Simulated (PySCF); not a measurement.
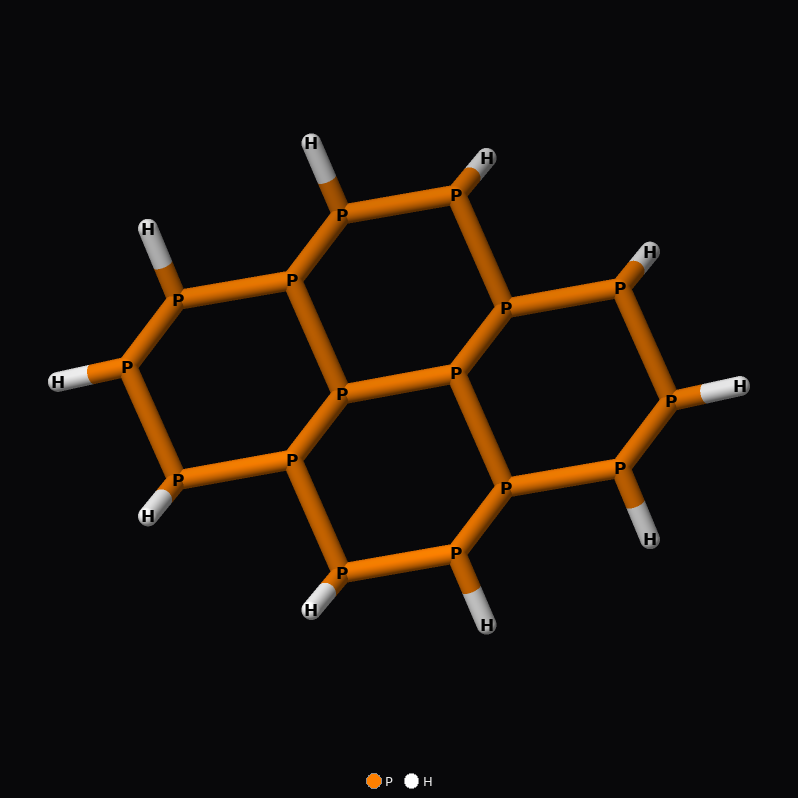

The computed structure is the end point of a GFN2-xTB optimisation. No frequency run is at hand to confirm it as a minimum. Level of theory: ωB97X-D/6-31G*, gas phase (PySCF 2.14.0). Excitations: vertical, Tamm–Dancoff approximation.

What is the lowest vertical singlet excitation?

4.43 eV.

Give the brightest of the 6 lowest singlets at this level.

4.52 eV.

What is the HOMO energy (Kohn–Sham orbital)?

−8.04 eV.

Estimate the LUMO energy (Kohn–Sham orbital).

0.13 eV.

The geometry is semi-empirical. Around P such bond lengths and angles can be off by a tenth of an ångström or more and by several degrees, and values that hang on the shape move with them.

Timing: the PySCF run behind this (26 atoms in its input) needed 2.2 min of wall time on 2 threads of Arm Neoverse N1, with a peak memory of 1.3 GiB. The host was shared, so the time is rough.
